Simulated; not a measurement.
# Metal on semiconductor: SiC/WS2/ZrN, part 3 of 6

Is SiC/WS2/ZrN a contact for electrons or for holes? The semiconductor is SiC zinc blende(111), undoped, with its far face capped by hydrogen, and the metal is ZrN rock salt(111), with WS2 3R layers between them (two layers in the relaxed core). After relaxation the nearest pair at the metal is Zr–S at 2.80 Å, at a slant. The common net has a side of 3.097 Å, which strains the semiconductor by +0.0 %, the layer between by -2.3 % and the metal by -4.8 %, against typed lattice constants near PBE's. The first steps treat the bulk crystals alone.

PBE+D3(BJ) DFT, plane waves, PAW files (the session's first sound run).

So far: The starting structure; Layer spacing of the electrode, electrode SiC zinc blende(111); Layer spacing of the electrode, electrode ZrN rock salt(111).

## (4) Relaxation

System of this step: SiC/WS2/ZrN. The cell holds 18 atoms: 3 C, 3 Si, 4 S, 2 W, 3 Zr, 2 N and 1 H. Cell: a = 3.097 Å, b = 3.097 Å, c = 42.286 Å, α = 90.0°, β = 90.0°, γ = 120.0°. Vacuum lies along c.

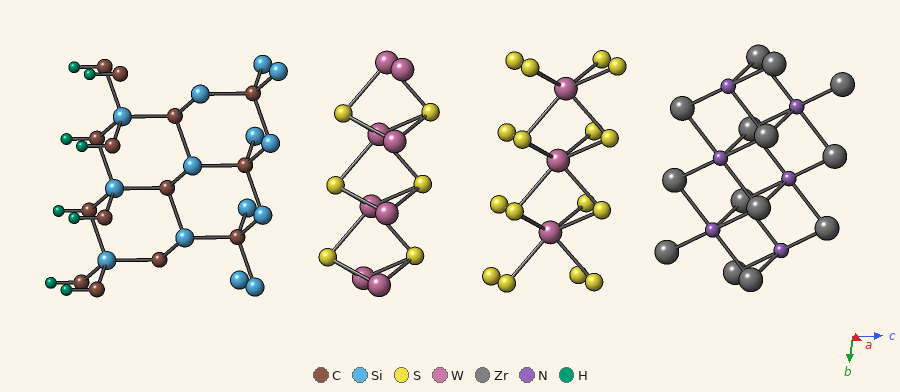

The cell of this step (carbon brown, silicon blue, sulfur yellow, tungsten pink, zirconium grey, nitrogen purple, hydrogen teal). Bonds to atoms that aren't drawn are left out. 1×3×1 cells are drawn. Some periodic images of atoms are drawn too.

The bonds at the contact set its dipole, and with it the barrier heights, so the interface is relaxed first in a short slab. The dipole correction removes the field between the unlike outer faces.

Contents of input.yaml:

```yaml
crystal:
  lattice:
    - [3.097, 0.0, 0.0]
    - [-1.5485, 2.6820806755, 0.0]
    - [0.0, 0.0, 42.286210126]
  atoms:
    - { symbol: C, position: [0.0, 0.0, 0.1891869708] }
    - { symbol: Si, position: [0.33333333, 0.66666667, 0.2041378683] }
    - { symbol: C, position: [0.33333333, 0.66666667, 0.2489905606] }
    - { symbol: Si, position: [0.66666667, 0.33333333, 0.2639414581] }
    - { symbol: C, position: [0.66666667, 0.33333333, 0.3087941505] }
    - { symbol: Si, position: [0.0, 0.0, 0.3237450479] }
    - { symbol: S, position: [0.33333333, 0.66666667, 0.3923253249] }
    - { symbol: W, position: [0.0, 0.0, 0.4294532679] }
    - { symbol: S, position: [0.33333333, 0.66666667, 0.4665812109] }
    - { symbol: S, position: [0.0, 0.0, 0.5381569482] }
    - { symbol: W, position: [0.66666667, 0.33333333, 0.5752848912] }
    - { symbol: S, position: [0.0, 0.0, 0.6124128342] }
    - { symbol: Zr, position: [0.33333333, 0.66666667, 0.6809931111] }
    - { symbol: "N", position: [0.66666667, 0.33333333, 0.7134480906] }
    - { symbol: Zr, position: [0.0, 0.0, 0.7459030702] }
    - { symbol: "N", position: [0.33333333, 0.66666667, 0.7783580497] }
    - { symbol: Zr, position: [0.66666667, 0.33333333, 0.8108130292] }
    - { symbol: H, position: [0.0, 0.0, 0.1631737623] }
kpoints:
  mp_grid: { grid: [8, 8, 1] }
scf:
  occupations: { method: fermi_dirac, width: 0.1 }
  max_iter: 150
hamiltonian:
  xc: pbe
  dispersion: d3bj
efield:
  axis: 3
  dipole_correction: true
relax:
  f_tol: 0.04
  max_steps: 60
output:
  forces: true
```

Command:

```console
> dft run input.yaml --threads 4 --pin off --max-ram 16384MiB --backend cpu --events-out ev --progress --plain --runs-dir out
```

Numbers of over 12 decimals in the logs are rounded to 6 here.

Output:

```text
[...]
Crystal: 18 atoms, lattice volume = 351.246 Å³
Basis set: ecut = 420 eV, 6825 PW (Γ), exchange–correlation on 48×48×576 points (8 copies of the dense FFT grid, shifted against one another)
Bands: 80, of which v1, the nominal top of the filled ones, is band 62 counted from 1 (61 counted from 0)
Symmetry: 6 space group operations
[...]
k-points: 10 of 64 (time reversal used)
[...]
SCF iter   1: F=—  HF=-40389.647962 eV  |F-HF|=—  |Δ(HF+E_count)|=         —  Δρ=1.15e-2  dr2=1.96e1  ethr=1.77e-3  p=-0.170 e·Å  D=-8.73e-2 V/Å  ΔV_dip=3.69 eV  dr2_dipole=2.48e1  V_vac-E_F(+/−)=5.49/1.81 eV  ⟨swp⟩=8.2  Hψ=3992  notcnv=0
efield: sawtooth ramp at fractional position 0.9370 (placed from the atoms, in the widest stretch of the axis that holds none; the zero of the levels goes with the place), width 0.1000; the density the first Hamiltonian is built on has a dipole p = -0.170 e·Å; the dipole correction subtracts the counter field D = -8.73e-2 V/Å, which shifts the + side's vacuum level by +3.69 eV against the − side's; the planar-averaged density in the ramp window peaks in size at 5.2e-4 e/Å³
[...]
SCF iter   2: F=—  HF=-40389.503745 eV  |F-HF|=—  |Δ(HF+E_count)|=   1.44e-1  Δρ=8.92e-3  dr2=6.69e0  ethr=1.77e-3  p=0.022 e·Å  D=1.15e-2 V/Å  ΔV_dip=-0.49 eV  dr2_dipole=8.54e0  V_vac-E_F(+/−)=4.60/5.09 eV  ⟨swp⟩=3.3  Hψ=1319  notcnv=0  defer=20
[...]
SCF iter  11: F=-40389.269010 eV  HF=-40389.269030 eV  |F-HF|=1.97e-5  |Δ(HF+E_count)|=   2.95e-6  Δρ=3.69e-5  dr2=1.73e-5  ethr=3.25e-8  p=-0.068 e·Å  D=-3.53e-2 V/Å  ΔV_dip=1.49 eV  dr2_dipole=5.59e-6  V_vac-E_F(+/−)=4.49/3.00 eV  ⟨swp⟩=4.5  Hψ=2268  notcnv=0
WARN: efield: at this solve's end the planar-averaged density reaches 1.08e-4 e/Å³ inside the ramp window [0.9133, 0.0606] (bound 1e-5 e/Å³); the window's nearer edge stands 4.34 Å from this solve's nearest atom along the axis. Its work functions, free energy, forces, stress, dipole, levels and responses can be off, and this figure does not tell by how much. The cell may have no vacuum along `efield.axis`. A short vacuum, a low `basis.ecutwfc` or `basis.ecutrho_ratio` and negative occupations (`scf.occupations.method`) can put density there. See the manual's quickstart, § The vacuum guard
SCF 1 converged in 11 iterations: F = -40389.269010 eV  dr2 = 1.73e-5
[...]
relax step   1: F+E_penalty+E_count = -40389.26901014 eV  Δ(F+E_penalty+E_count) = +0.000e0 eV  max|allowed force component| = 1.600e0 eV/Å  Δτ_max = 0.0000 Å  (11 SCF iters, dr2 threshold 4.00e-5 eV, accepted)
[...]
SCF iter   1: F=—  HF=-40389.688402 eV  |F-HF|=—  |Δ(HF+E_count)|=         —  Δρ=9.79e-3  dr2=3.63e0  ethr=2.90e-3  p=-0.068 e·Å  D=-3.53e-2 V/Å  ΔV_dip=1.49 eV  dr2_dipole=2.81e-1  V_vac-E_F(+/−)=4.50/3.01 eV  ⟨swp⟩=1.0  Hψ=3111  notcnv=0  defer=6
efield: sawtooth ramp at fractional position 0.9370 (handed on by an earlier solve), width 0.1000; the density the first Hamiltonian is built on has a dipole p = -0.068 e·Å; the dipole correction subtracts the counter field D = -3.53e-2 V/Å, which shifts the + side's vacuum level by +1.49 eV against the − side's; the planar-averaged density in the ramp window peaks in size at 7.2e-5 e/Å³
[...]
SCF iter   2: F=—  HF=-40389.638062 eV  |F-HF|=—  |Δ(HF+E_count)|=   5.03e-2  Δρ=4.63e-3  dr2=4.20e-1  ethr=2.90e-3  p=-0.109 e·Å  D=-5.60e-2 V/Å  ΔV_dip=2.37 eV  dr2_dipole=8.27e-2  V_vac-E_F(+/−)=4.37/2.01 eV  ⟨swp⟩=2.7  Hψ=1353  notcnv=0  defer=6
[...]
SCF iter   8: F=-40389.584793 eV  HF=-40389.584812 eV  |F-HF|=1.93e-5  |Δ(HF+E_count)|=   6.50e-6  Δρ=3.35e-5  dr2=2.17e-5  ethr=8.13e-8  p=-0.078 e·Å  D=-4.02e-2 V/Å  ΔV_dip=1.70 eV  dr2_dipole=3.52e-8  V_vac-E_F(+/−)=4.49/2.80 eV  ⟨swp⟩=3.6  Hψ=2704  notcnv=0
[...]
SCF 2 converged in 8 iterations: F = -40389.584793 eV  dr2 = 2.17e-5
relax step   2: F+E_penalty+E_count = -40389.58479256 eV  Δ(F+E_penalty+E_count) = -3.158e-1 eV  max|allowed force component| = 5.325e-1 eV/Å  Δτ_max = 0.1937 Å  (8 SCF iters, dr2 threshold 1.00e-4 eV, accepted)
SCF iter   1: F=—  HF=-40389.941480 eV  |F-HF|=—  |Δ(HF+E_count)|=         —  Δρ=1.19e-2  dr2=6.44e0  ethr=3.10e-3  p=-0.078 e·Å  D=-4.02e-2 V/Å  ΔV_dip=1.70 eV  dr2_dipole=7.34e-1  V_vac-E_F(+/−)=4.50/2.80 eV  ⟨swp⟩=5.2  Hψ=2539  notcnv=0  defer=6
[...]
SCF iter   9: F=-40389.781438 eV  HF=-40389.781440 eV  |F-HF|=2.48e-6  |Δ(HF+E_count)|=   1.13e-6  Δρ=1.42e-5  dr2=2.69e-6  ethr=1.44e-8  p=-0.082 e·Å  D=-4.21e-2 V/Å  ΔV_dip=1.78 eV  dr2_dipole=3.29e-7  V_vac-E_F(+/−)=4.49/2.71 eV  ⟨swp⟩=5.0  Hψ=2471  notcnv=0
[...]
SCF 3 converged in 9 iterations: F = -40389.781438 eV  dr2 = 2.69e-6
relax step   3: F+E_penalty+E_count = -40389.78143799 eV  Δ(F+E_penalty+E_count) = -1.966e-1 eV  max|allowed force component| = 4.640e-1 eV/Å  Δτ_max = 0.1937 Å  (9 SCF iters, dr2 threshold 1.77e-5 eV, accepted)
[...]
relax step   4: F+E_penalty+E_count = -40389.86029412 eV  Δ(F+E_penalty+E_count) = -7.886e-2 eV  max|allowed force component| = 1.856e-1 eV/Å  Δτ_max = 0.1919 Å  (9 SCF iters, dr2 threshold 2.39e-5 eV, accepted)
[...]
relax step   5: F+E_penalty+E_count = -40389.86502719 eV  Δ(F+E_penalty+E_count) = -4.733e-3 eV  max|allowed force component| = 6.211e-1 eV/Å  Δτ_max = 0.1032 Å  (8 SCF iters, dr2 threshold 5.51e-6 eV, accepted)
[...]
relax step   6: F+E_penalty+E_count = -40389.90820598 eV  Δ(F+E_penalty+E_count) = -4.318e-2 eV  max|allowed force component| = 2.281e-1 eV/Å  Δτ_max = 0.1533 Å  (9 SCF iters, dr2 threshold 6.17e-5 eV, accepted)
[...]
relax step   7: F+E_penalty+E_count = -40389.92532184 eV  Δ(F+E_penalty+E_count) = -1.712e-2 eV  max|allowed force component| = 1.007e-1 eV/Å  Δτ_max = 0.1950 Å  (10 SCF iters, dr2 threshold 7.01e-6 eV, accepted)
SCF iter   1: F=—  HF=-40389.929937 eV  |F-HF|=—  |Δ(HF+E_count)|=         —  Δρ=3.10e-3  dr2=2.12e-1  ethr=2.42e-3  p=-0.080 e·Å  D=-4.12e-2 V/Å  ΔV_dip=1.74 eV  dr2_dipole=1.23e-1  V_vac-E_F(+/−)=4.49/2.74 eV  ⟨swp⟩=3.0  Hψ=1449  notcnv=0  defer=12
[...]
SCF iter  10: F=-40389.926771 eV  HF=-40389.926771 eV  |F-HF|=7.63e-8  |Δ(HF+E_count)|=   6.92e-9  Δρ=1.93e-6  dr2=6.62e-8  ethr=8.13e-11  p=-0.080 e·Å  D=-4.14e-2 V/Å  ΔV_dip=1.75 eV  dr2_dipole=2.38e-8  V_vac-E_F(+/−)=4.48/2.73 eV  ⟨swp⟩=5.0  Hψ=2754  notcnv=0
[...]
SCF 8 converged in 10 iterations: F = -40389.926771 eV  dr2 = 6.62e-8
relax step   8: F+E_penalty+E_count = -40389.92677095 eV  Δ(F+E_penalty+E_count) = -1.449e-3 eV  max|allowed force component| = 3.044e-2 eV/Å  Δτ_max = 0.0419 Å  (10 SCF iters, accepted)
SCF converged after 10 iterations
Free energy (F): -40389.926771 eV
[...]
Internal energy: -40389.706457 eV  (E = F + TS)
E sigma→0 (E₀):  -40389.816614 eV
Entropy (-TS):   -0.220313 eV (-12.240 meV/atom)
Fermi energy:    7.949388 eV
Dipole field:    D = -0.041539 V/Å  (p = -0.080632 e·Å, saw-weighted, corrected)
Work function:   Φ+ = 4.4843 eV   Φ− = 2.7283 eV
Levels:          The Fermi level and band energies are counted from a zero that moves with the ramp; work functions are not
Vacuum region:   at the solve's end the planar-averaged density reaches 1.81e-5 e/Å³ inside the ramp window [0.9133, 0.0606] (bound 1e-5 e/Å³)
[...]
--- Forces (eV/Å), atoms counted from 1 ---
  atom   1  C      0.00000000    -0.00000000     0.00273787
  atom   2  Si     0.00000000     0.00000000     0.00202323
  atom   3  C     -0.00000000    -0.00000000    -0.00283227
  atom   4  Si     0.00000000     0.00000000     0.00657084
  atom   5  C      0.00000000    -0.00000000    -0.01374601
  atom   6  Si     0.00000000     0.00000000     0.00441203
  atom   7  S      0.00000000    -0.00000000    -0.02225525
  atom   8  W     -0.00000000    -0.00000000     0.01577074
  atom   9  S     -0.00000000    -0.00000000     0.02368869
  atom  10  S      0.00000000     0.00000000    -0.02826329
  atom  11  W      0.00000000    -0.00000000    -0.02303977
  atom  12  S      0.00000000    -0.00000000     0.03044199
  atom  13  Zr     0.00000000    -0.00000000     0.00409786
  atom  14  N      0.00000000     0.00000000    -0.00229268
  atom  15  Zr     0.00000000     0.00000000     0.00983512
  atom  16  N      0.00000000    -0.00000000    -0.00296441
  atom  17  Zr     0.00000000     0.00000000    -0.00267856
  atom  18  H     -0.00000000     0.00000000    -0.00154281
  max |Σ_I F_I| component: 3.67e-5 eV/Å
--- Relaxed structure (8 steps of the walk, 8 accepted, 0 SCFs on fresh bases) ---
  F+E_penalty+E_count = -40389.92677095 eV   max|allowed force component| = 3.044e-2 eV/Å
  atoms:
    - { symbol: C, position: [3.7194168784961904e-17, -1.8046835067146406e-17, 0.202214] }
    - { symbol: Si, position: [0.333333, 0.666667, 0.216241] }
    - { symbol: C, position: [0.333333, 0.666667, 0.260900] }
    - { symbol: Si, position: [0.666667, 0.333333, 0.275633] }
    - { symbol: C, position: [0.666667, 0.333333, 0.320486] }
    - { symbol: Si, position: [3.274339265893954e-17, -1.8046835067146403e-17, 0.334229] }
    - { symbol: S, position: [0.333333, 0.666667, 0.390917] }
    - { symbol: W, position: [1.4686653015593106e-17, -1.8046835067146418e-17, 0.429622] }
    - { symbol: S, position: [0.333333, 0.666667, 0.467216] }
    - { symbol: S, position: [1.1013026322154065e-17, -1.8046835067146418e-17, 0.536227] }
    - { symbol: W, position: [0.666667, 0.333333, 0.573711] }
    - { symbol: S, position: [1.827664658646152e-17, -1.8046835067146424e-17, 0.614632] }
    - { symbol: Zr, position: [0.333333, 0.666667, 0.665638] }
    - { symbol: N, position: [0.666667, 0.333333, 0.698033] }
    - { symbol: Zr, position: [-1.4275671305482983e-17, -1.8046835067147007e-17, 0.729525] }
    - { symbol: N, position: [0.333333, 0.666667, 0.761159] }
    - { symbol: Zr, position: [0.666667, 0.333333, 0.793238] }
    - { symbol: H, position: [3.697865765407678e-17, -1.8046835067146412e-17, 0.176078] }
```

The job ended after 57 s (4 threads of Arm Neoverse V2, shared host; peak memory 1.1 GiB; 3.7 min of CPU time).

Step by step:

| step | energy less that of the first step (eV) | largest force component (eV/Å) |
| --- | --- | --- |
| 1 | 0.0000 | 1.5996 |
| 2 | -0.3158 | 0.5325 |
| 3 | -0.5124 | 0.4640 |
| 4 | -0.5913 | 0.1856 |
| 5 | -0.5960 | 0.6211 |
| 6 | -0.6392 | 0.2281 |
| 7 | -0.6563 | 0.1007 |
| 8 | -0.6578 | 0.0304 |

Forces are held to the 6 operations that the run works with; a distortion that breaks them can't arise in this run.

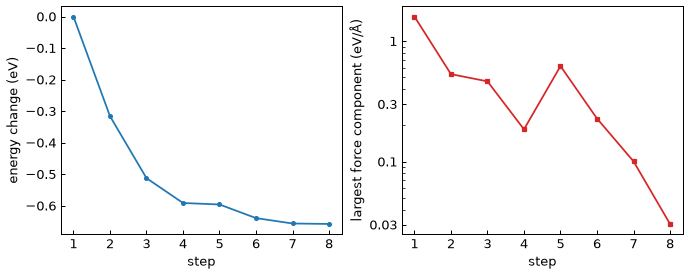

Energy and largest force along the relaxation.

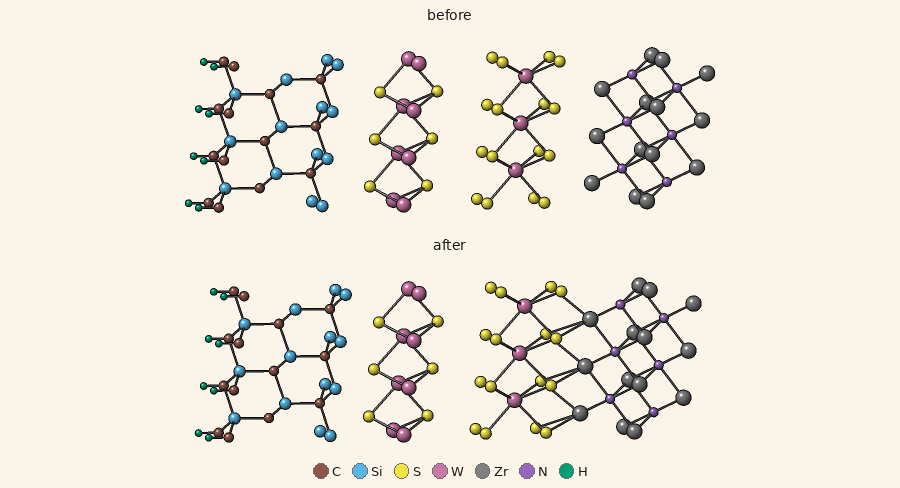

Before and after, at one scale. Bonds to atoms that aren't drawn are left out.

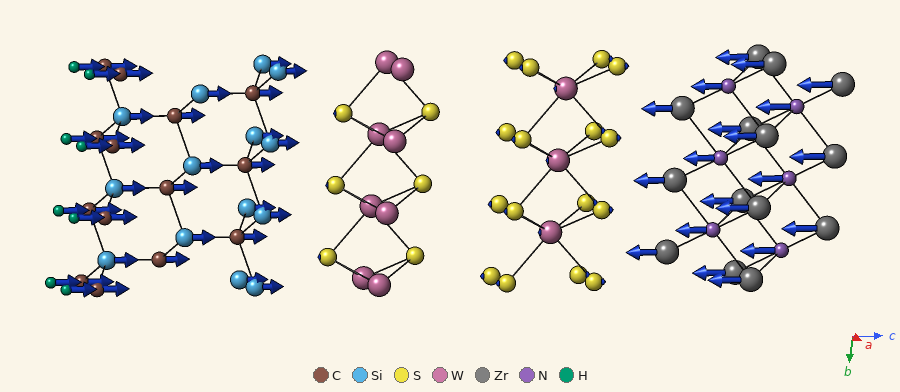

Displacements in the relaxation, exaggerated; the longest in the cell stands for 0.74 Å. Bonds to atoms that aren't drawn are left out. 1×3×1 cells are drawn. Some periodic images of atoms are drawn too.

The atoms that moved most (Å):

```
atom     dx     dy      dz  length
Zr17  0.000  0.000  -0.743   0.743
 N16  0.000  0.000  -0.727   0.727
Zr15  0.000  0.000  -0.693   0.693
 N14  0.000  0.000  -0.652   0.652
Zr13  0.000  0.000  -0.649   0.649
  C1  0.000  0.000   0.551   0.551
 H18  0.000  0.000   0.546   0.546
 Si2  0.000  0.000   0.512   0.512
```

Numbers from this step:

```yaml
free_energy: -40389.9268 eV
fermi_energy: 7.949 eV
```

The largest force component on a free atom ends at 0.030 eV/Å. At one or more of this run's solves the program warned of density in the dipole ramp over its bound, where dipole, forces and levels can be off.

(Part 3 of 6 ends here.)

[Logs are printed without paths, hosts, clocks, repeated set-up lines and the standing remarks that a program may print on its own settings, such as how far it seeks lower states.]

[Hosts, paths, dates, database ids (printed as entryN), source tags and the programs' standing remarks are cut or masked in the printed files.]
